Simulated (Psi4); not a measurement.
HCl: excited-state calculation

System: HCl, SMILES Cl.
Method: TDHF/may-cc-pVTZ, RHF (Psi4 1.11).

The geometry comes from this level: PBE0-D4/def2-TZVP.

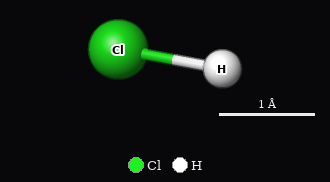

Fig. 1: The structure as given in the input (ball-and-stick view, seen at a tilt). Bond lengths as drawn: Cl–H 1.28 Å.

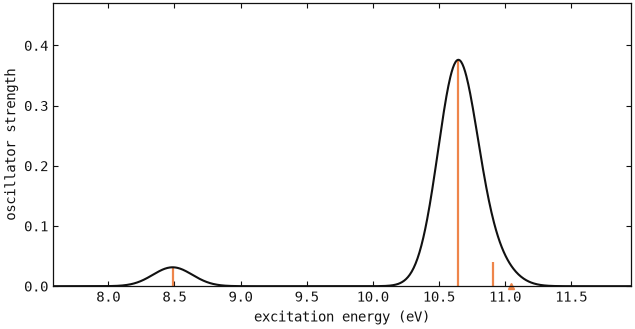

Fig. 2: Computed excitations as sticks (degenerate states added up, dark ones marked on the axis), with a Gaussian envelope of 0.35 eV full width at half maximum, scaled to the tallest. Of the 8 states the lowest lies at 8.49 eV (f = 0.016); the strongest line is at 10.64 eV, or 117 nm (f = 0.376, summed over 2 states that lie within 0.004 eV).

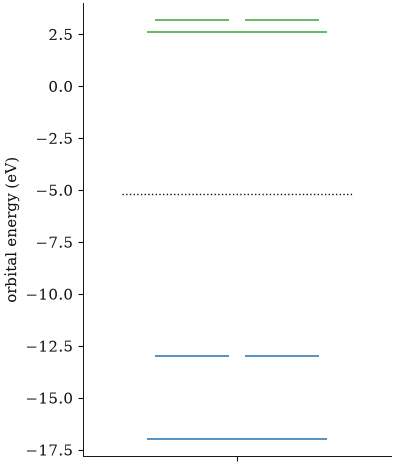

Fig. 3: Orbital energies near the frontier; the dotted line parts filled from empty levels, and levels within 0.02 eV of each other stand side by side. Highest filled −12.98 eV, lowest empty 2.62 eV, 15.60 eV apart.

The input that produced these results follows, with the program's output.

Input (run.py)
```python
import psi4

psi4.set_memory('1600 MB')
psi4.set_num_threads(1)
psi4.set_output_file('clh.out', False)

m = psi4.geometry("""
0 1
Cl     1.03179046    -0.33731611     0.53063510
H     -1.03179046     0.33731611    -0.53063510
units bohr
no_reorient
no_com
""")

psi4.set_options({
    'basis': 'may-cc-pVTZ',
    'save_jk': True,
    'df_scf_guess': False,
})

from psi4.driver.procrouting.response.scf_response import tdscf_excitations
e, wfn = psi4.energy("hf", molecule=m, return_wfn=True)
states = tdscf_excitations(wfn, states=8, tda=False)
for k, s in enumerate(states, 1):
    print(f"root {k}: {s['EXCITATION ENERGY'] * 27.211386:.4f} eV  f = {s['OSCILLATOR STRENGTH (LEN)']:.4f}  {s['SYMMETRY']}")
print('E =', round(e, 9))
```

Command:
```bash
python run.py
```

Log
```
Psi4 1.11 release

   => Loading Basis Set <=

    Name: MAY-CC-PVTZ
    Role: ORBITAL
    Keyword: BASIS

         ---------------------------------------------------------
                                   SCF
                              RHF Reference
                        1 Threads,   1525 MiB Core
         ---------------------------------------------------------

  ==> Geometry <==

    Molecular point group: c1
    Full point group: C_inf_v

    Geometry (in Bohr), charge = 0, multiplicity = 1:

       Center              X                  Y                   Z               Mass
    ------------   -----------------  -----------------  -----------------  -----------------
         CL           1.031790460000    -0.337316110000     0.530635100000    34.968852682000
         H           -1.031790460000     0.337316110000    -0.530635100000     1.007825032230

  Running in c1 symmetry.

  Rotational constants: A = ************  B =      1.14614  C =      1.14614 [cm^-1]
  Rotational constants: A = ************  B =  34360.27988  C =  34360.27988 [MHz]
  Nuclear repulsion =    7.034776967508856

  Charge       = 0
  Multiplicity = 1
  Electrons    = 18
  Nalpha       = 9
  Nbeta        = 9

  ==> Algorithm <==

  SCF Algorithm Type is DF.
  DIIS enabled.
  MOM disabled.
  Fractional occupation disabled.
  Guess Type is SAD.
  Energy threshold   = 1.00e-06
  Density threshold  = 1.00e-06
  Integral threshold = 1.00e-12

  ==> Primary Basis <==

  Basis Set: MAY-CC-PVTZ
    Blend: MAY-CC-PVTZ
    Number of shells: 20
    Number of basis functions: 52
    Number of Cartesian functions: 58
    Spherical Harmonics?: true
    Max angular momentum: 3

   => Loading Basis Set <=

    Name: (MAY-CC-PVTZ AUX)
    Role: JKFIT
    Keyword: DF_BASIS_SCF

  ==> Integral Setup <==

  DFHelper Memory: AOs need 0.004 GiB; user supplied 1.118 GiB.
  SCF_SUBTYPE=INCORE selected. In-core MEM_DF algorithm will be used.
  Using in-core AOs.

  ==> MemDFJK: Density-Fitted J/K Matrices <==

    J tasked:                   Yes
    K tasked:                   Yes
    wK tasked:                   No
    Memory [MiB]:              1144
    Algorithm:                 Core
    Schwarz Cutoff:           1E-12
    Mask sparsity (%):       0.0000
    Fitting Condition:        1E-10

   => Auxiliary Basis Set <=

  Basis Set: (MAY-CC-PVTZ AUX)
    Blend: MAY-CC-PVTZ-JKFIT
    Number of shells: 50
    Number of basis functions: 160
    Number of Cartesian functions: 190
    Spherical Harmonics?: true
    Max angular momentum: 4

  Minimum eigenvalue in the overlap matrix is 3.5956459164E-03.
  Reciprocal condition number of the overlap matrix is 8.1919412751E-04.
    Using symmetric orthogonalization.

  ==> Pre-Iterations <==

  SCF Guess: Superposition of Atomic Densities via on-the-fly atomic UHF (no occupation information).

   -------------------------
    Irrep   Nso     Nmo
   -------------------------
     A         52      52
   -------------------------
    Total      52      52
   -------------------------

  ==> Iterations <==

                           Total Energy        Delta E     RMS |[F,P]|

   @DF-RHF iter SAD:  -459.92430610267104   -4.59924e+02   0.00000e+00
   @DF-RHF iter   1:  -460.08622573291763   -1.61920e-01   3.41788e-03 ADIIS/DIIS
   @DF-RHF iter   2:  -460.10468666834481   -1.84609e-02   1.33164e-03 ADIIS/DIIS
   @DF-RHF iter   3:  -460.10697453776709   -2.28787e-03   2.75114e-04 ADIIS/DIIS
   @DF-RHF iter   4:  -460.10727178575166   -2.97248e-04   6.71406e-05 DIIS
   @DF-RHF iter   5:  -460.10729122140458   -1.94357e-05   7.78035e-06 DIIS
   @DF-RHF iter   6:  -460.10729143132932   -2.09925e-07   1.17520e-06 DIIS
   @DF-RHF iter   7:  -460.10729143667078   -5.34146e-09   2.12784e-07 DIIS
  Energy and wave function converged.

  ==> Post-Iterations <==

    Orbital Energies [Eh]
    ---------------------

    Doubly Occupied:

       1A   -104.849980     2A    -10.575226     3A     -8.042347
       4A     -8.040174     5A     -8.040174     6A     -1.116929
       7A     -0.624812     8A     -0.477087     9A     -0.477087

    Virtual:

      10A      0.096184    11A      0.116639    12A      0.116639
      13A      0.118466    14A      0.180216    15A      0.456670
      16A      0.564081    17A      0.564081    18A      0.598261
      19A      0.629508    20A      0.629508    21A      0.656590
      22A      0.656590    23A      0.835042    24A      1.001558
      25A      1.075795    26A      1.075795    27A      1.509743
      28A      2.193273    29A      2.195366    30A      2.195366
      31A      2.236173    32A      2.236173    33A      2.339453
      34A      2.339453    35A      2.408522    36A      2.408522
      37A      2.508897    38A      2.588350    39A      2.588350
      40A      2.665342    41A      2.665342    42A      2.851661
      43A      3.246843    44A      3.577535    45A      3.577535
      46A      3.951079    47A      3.951079    48A      4.402472
      49A      4.402472    50A      4.453124    51A      4.762870
      52A      6.335337

    Final Occupation by Irrep:
              A
    DOCC [     9 ]
    NA   [     9 ]
    NB   [     9 ]

  @DF-RHF Final Energy:  -460.10729143667078

   => Energetics <=

    Nuclear Repulsion Energy =              7.0347769675088561
    One-Electron Energy =                -649.7965137494392138
    Two-Electron Energy =                 182.6544453452596315
    Total Energy =                       -460.1072914366707209

Computation Completed

Properties will be evaluated at   0.000000,   0.000000,   0.000000 [a0]

Properties computed using the SCF density matrix

 Multipole Moments:

 ------------------------------------------------------------------------------------
     Multipole            Electronic (a.u.)      Nuclear  (a.u.)        Total (a.u.)
 ------------------------------------------------------------------------------------

 L = 1.  Multiply by 2.5417464519 to convert [e a0] to [Debye]
 Dipole X            :        -16.9360900           16.5086474           -0.4274427
 Dipole Y            :          5.5367986           -5.3970578            0.1397409
 Dipole Z            :         -8.7099893            8.4901616           -0.2198277
 Magnitude           :                                                    0.5005586

 ------------------------------------------------------------------------------------

	total time  =          1 seconds =       0.02 minutes

******************************************************************************************
**********                               WARNING                                **********
**********       The names of excited state variables changed between 1.5       **********
**********     and 1.6. For a quick solution, remove the symmetry specifier     **********
**********   from the variable name. For full details, see 'Notes on Psivars'   **********
**********                        in the documentation.                         **********
******************************************************************************************

         ---------------------------------------------------------
                         TDSCF excitation energies
         ---------------------------------------------------------

  ==> Options <==

     Residual threshold  : 1.0000e-04
     Initial guess       : denominators
     Reference           : RHF
     Solver type         : RPA (Hamiltonian)

  ==> Requested Excitations <==

      8 singlet states with A symmetry

  ==> Seeking the lowest 8 singlet states with A symmetry

                        Generalized Hamiltonian Solver

  ==> Options <==

    Max number of iterations        = 60
    Eigenvector tolerance           = 1.0000e-04
    Max number of expansion vectors = 1600

  => Iterations <=
                              Max[D[value]]     Max[|R|]   # vectors
  HamiltonianSolver iter   1:   4.06307e-01  1.86067e-01     32
  HamiltonianSolver iter   2:   5.44615e-03  2.87632e-02     48
  HamiltonianSolver iter   3:   1.03722e-04  2.45425e-03     64
  HamiltonianSolver iter   4:   3.29147e-07  1.56218e-04     80
  HamiltonianSolver iter   5:   1.17443e-09  3.88038e-05     92      Converged

******************************************************************************************
**********                               WARNING                                **********
**********  Length-gauge rotatory strengths are **NOT** gauge-origin invariant  **********
******************************************************************************************

                                    Excitation Energy         Total Energy        Oscillator Strength             Rotatory Strength
     #   Sym: GS->ES (Trans)        au              eV              au          au (length)    au (velocity)    au (length)    au (velocity)
    ---- -------------------- --------------- --------------- --------------- --------------- --------------- --------------- ---------------
     1        A->A (1 A)       0.31188         8.48663        -459.79541       0.0161          0.0153         -0.0000         -0.0000
     2        A->A (1 A)       0.31188         8.48663        -459.79541       0.0161          0.0153          0.0000          0.0000
     3        A->A (1 A)       0.39105         10.64111       -459.71624       0.1881          0.1968         -0.0000          0.0000
     4        A->A (1 A)       0.39105         10.64111       -459.71624       0.1881          0.1968          0.0000         -0.0000
     5        A->A (1 A)       0.40076         10.90521       -459.70653       0.0203          0.0160         -0.0000         -0.0000
     6        A->A (1 A)       0.40076         10.90521       -459.70653       0.0203          0.0160          0.0000          0.0000
     7        A->A (1 A)       0.40598         11.04739       -459.70131       0.0000          0.0000         -0.0000         -0.0000
     8        A->A (1 A)       0.40598         11.04739       -459.70131       0.0000          0.0000         -0.0000         -0.0000

Contributing excitations and de-excitations
Only contributions with abs(coeff) > 1.00e-01 will be printed:

Excited State    1 (1 A):   0.31188 au   146.09 nm f = 0.0161
  Sums of squares: Xssq =  1.001987e+00; Yssq =  1.986500e-03; Xssq - Yssq =  1.000000e+00
      8a  ->  10a     0.139227 ( 1.938%)
      8a  ->  13a     0.156483 ( 2.449%)
      8a  ->  14a    -0.130058 ( 1.692%)
      9a  ->  10a    -0.535862 (28.715%)
      9a  ->  13a    -0.602277 (36.274%)
      9a  ->  14a     0.500572 (25.057%)
      9a  ->  15a    -0.125913 ( 1.585%)
      9a  ->  18a     0.131048 ( 1.717%)

Excited State    2 (1 A):   0.31188 au   146.09 nm f = 0.0161
  Sums of squares: Xssq =  1.001987e+00; Yssq =  1.986500e-03; Xssq - Yssq =  1.000000e+00
      8a  ->  10a    -0.535862 (28.715%)
      8a  ->  13a    -0.602277 (36.274%)
      8a  ->  14a     0.500572 (25.057%)
      8a  ->  15a    -0.125913 ( 1.585%)
      8a  ->  18a     0.131048 ( 1.717%)
      9a  ->  10a    -0.139227 ( 1.938%)
      9a  ->  13a    -0.156483 ( 2.449%)
      9a  ->  14a     0.130058 ( 1.692%)

Excited State    3 (1 A):   0.39105 au   116.51 nm f = 0.1881
  Sums of squares: Xssq =  1.001101e+00; Yssq =  1.100565e-03; Xssq - Yssq =  1.000000e+00
      9a  ->  10a     0.529837 (28.073%)
      9a  ->  13a     0.229327 ( 5.259%)
      9a  ->  14a     0.789982 (62.407%)
      9a  ->  15a    -0.174978 ( 3.062%)

Excited State    4 (1 A):   0.39105 au   116.51 nm f = 0.1881
  Sums of squares: Xssq =  1.001101e+00; Yssq =  1.100565e-03; Xssq - Yssq =  1.000000e+00
      8a  ->  10a     0.529837 (28.073%)
      8a  ->  13a     0.229327 ( 5.259%)
      8a  ->  14a     0.789982 (62.407%)
      8a  ->  15a    -0.174978 ( 3.062%)

Excited State    5 (1 A):   0.40076 au   113.69 nm f = 0.0203
  Sums of squares: Xssq =  1.000151e+00; Yssq =  1.510398e-04; Xssq - Yssq =  1.000000e+00
      9a  ->  10a    -0.625911 (39.176%)
      9a  ->  13a     0.736411 (54.230%)
      9a  ->  14a     0.218239 ( 4.763%)

Excited State    6 (1 A):   0.40076 au   113.69 nm f = 0.0203
  Sums of squares: Xssq =  1.000151e+00; Yssq =  1.510398e-04; Xssq - Yssq =  1.000000e+00
      8a  ->  10a     0.625911 (39.176%)
      8a  ->  13a    -0.736411 (54.230%)
      8a  ->  14a    -0.218239 ( 4.763%)

Excited State    7 (1 A):   0.40598 au   112.23 nm f = 0.0000
  Sums of squares: Xssq =  1.000190e+00; Yssq =  1.903452e-04; Xssq - Yssq =  1.000000e+00
      8a  ->  11a    -0.185902 ( 3.456%)
      8a  ->  12a     0.676313 (45.740%)
      9a  ->  11a     0.676313 (45.740%)
      9a  ->  12a     0.185902 ( 3.456%)

Excited State    8 (1 A):   0.40598 au   112.23 nm f = 0.0000
  Sums of squares: Xssq =  1.000190e+00; Yssq =  1.903452e-04; Xssq - Yssq =  1.000000e+00
      8a  ->  11a    -0.676313 (45.740%)
      8a  ->  12a    -0.185902 ( 3.456%)
      9a  ->  11a    -0.185902 ( 3.456%)
      9a  ->  12a     0.676313 (45.740%)

******************************************************************************************
**********                               WARNING                                **********
**********       The names of excited state variables changed between 1.5       **********
**********     and 1.6. For a quick solution, remove the symmetry specifier     **********
**********   from the variable name. For full details, see 'Notes on Psivars'   **********
**********                        in the documentation.                         **********
******************************************************************************************
```

Standard output
```
root 1: 8.4866 eV  f = 0.0161  A
root 2: 8.4866 eV  f = 0.0161  A
root 3: 10.6411 eV  f = 0.1881  A
root 4: 10.6411 eV  f = 0.1881  A
root 5: 10.9052 eV  f = 0.0203  A
root 6: 10.9052 eV  f = 0.0203  A
root 7: 11.0474 eV  f = 0.0000  A
root 8: 11.0474 eV  f = 0.0000  A
E = -460.107291437
```

Key numbers

- outcome: converged
- total energy: −460.107291 hartree
- basis functions: 52
- HOMO: −12.98 eV
- LUMO: 2.62 eV
- dipole moment: 1.27 D
- lowest excitation: 8.49 eV
- hardware: 1 thread of Intel Xeon @ 2.50GHz (Skylake/Cascade Lake), 16 GiB of memory available, shared host
- wall time: 4.2 s
- peak memory: 0.27 GiB

Remarks

Settings noted for this run: df_scf_guess set to false.
